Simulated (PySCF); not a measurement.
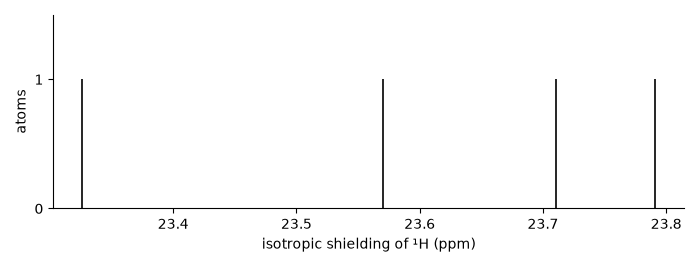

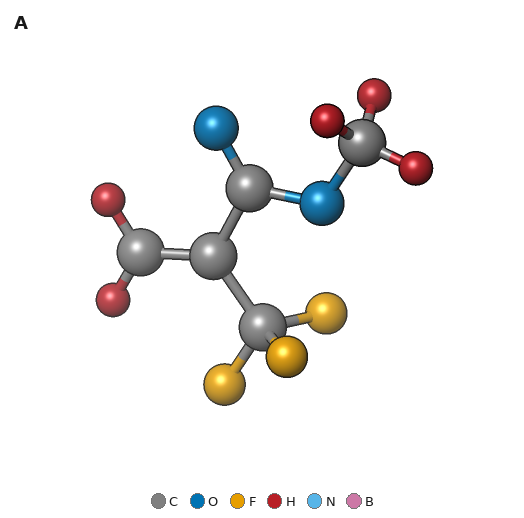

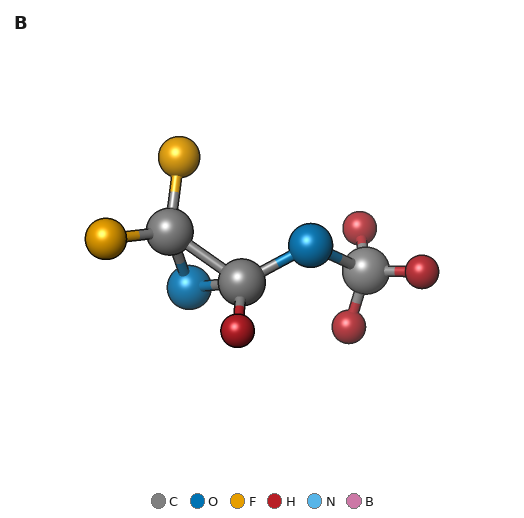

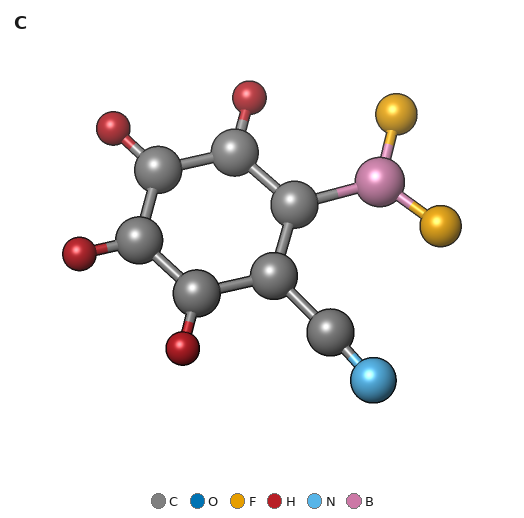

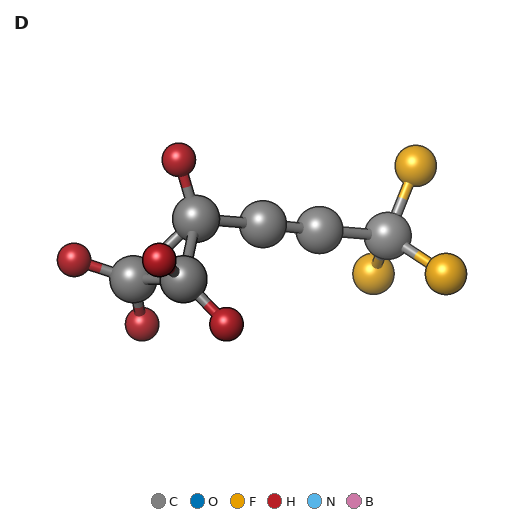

The sticks are computed shieldings of one of the molecules, for one fixed geometry (GFN2-xTB) with near-equal lines merged to their mean. Low shielding means a high chemical shift. Method: GIAO PBE0/pcSseg-1 NMR shielding, non-relativistic, gas phase (PySCF 2.14.0).

Question: Which molecule gives this pattern?

Answer: C, `N#Cc1ccccc1B(F)F`. Its 4 H atoms give lines at 23.33, 23.57, 23.71, 23.79 ppm.

The geometry is semi-empirical. Around B such bond lengths and angles can be off by a tenth of an ångström or more and by several degrees, and values that hang on the shape move with them.

Time and hardware: 4 timed runs behind this (PBE0/pcSseg-1 NMR shielding; inputs of 11 to 15 atoms) took 20 to 73 s of wall time each, on one thread of various Arm Neoverse processors. The hosts were shared, so the times are rough.
